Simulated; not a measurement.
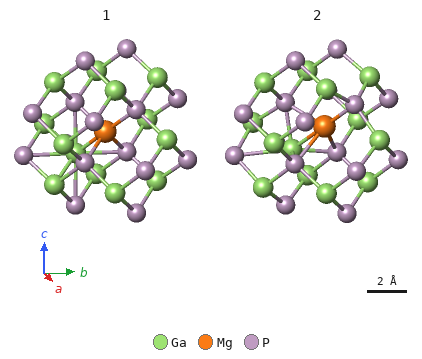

Two geometries of a defect cell of composition Ga₃₂MgP₃₂ (cell charge +2), drawn at one scale. One is the start of a relaxation, the other its converged end. A ball-and-stick model of the atoms within 5.0 Å of the atom that moves most (axes of the cell of the calculation (origin shifted)), seen slightly off an axis.

Computed with DFT, PBEsol, PAW, plane waves. Settings: plane-wave cutoff 420 eV; k-point mesh 1 × 1 × 1; mesh shifted by (0.25, 0.25, 0.25); collinear spin; atoms relaxed in a fixed cell; force threshold 0.03 eV/Å; at most 80 steps.

> Which one is relaxed?

Structure 2 is the relaxed one. After 7 geometry steps the energy has fallen by 2.562 eV per cell of the calculation. Largest force component: 2.4 eV/Å at the start, 0.026 eV/Å at the end. The atom that moves furthest is the Mg atom (0.61 Å along [1 1 1]). Largest moves by element: Mg 0.61 Å, P 0.57 Å, Ga 0.41 Å. The cell doesn't change. Near-neighbour distances that change, for instance: Ga–Ga 2.329 → 2.713 Å, Ga–Ga 2.355 → 2.715 Å, Mg–P 2.329 → 2.662 Å, Ga–Ga 2.399 → 2.710 Å. Among the angles between lasting bonds that change: Ga–P–Mg 107.3° → 126.2°, P–Mg–P 110.8° → 93.0°, Ga–P–Mg 108.4° → 126.1°. The program noted that the starting moments weren't kept.

Limits of the set-up: the cell is charged, on a uniform background, and energies carry no finite-size correction.

The run behind this (65 atoms in its input, 3 SCF iterations) took 9.6 s (wall time) on one NVIDIA GB200 GPU, with 8 threads of Arm Neoverse V2. Launch command: `dft run in.yaml --threads 8 --pin off --max-ram 118750MiB --runs-dir r --events-out ev --progress --plain --backend cuda --devices 0, --max-vram 170GiB`. The host was shared, so the time is rough. The program was a development build.
